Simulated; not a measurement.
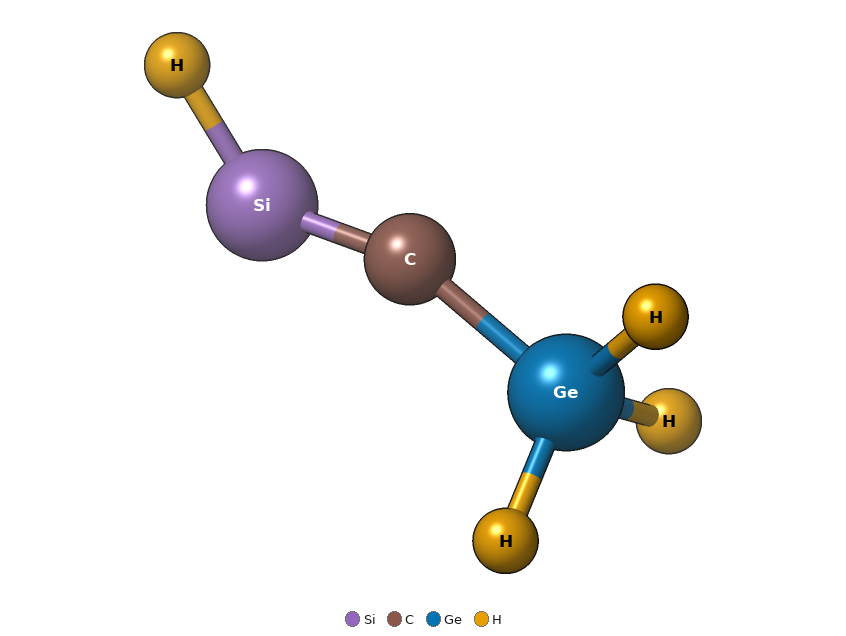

Computed geometry: PBE0-D4/def2-TZVP optimisation. No frequency run is at hand to confirm it as a minimum. Method: RKS PBE-D4/def2-TZVPP.

Computed properties:

The species is CH₄GeSi (`[SiH]#[C][GeH3]`).
- dispersion correction: −14.1 kJ/mol

The PBE-D4/def2-TZVPP run behind this (7 atoms in its input) took 1.6 s of wall time on 2 threads of Arm Neoverse V2. The host was shared with other jobs. The program was a development build.
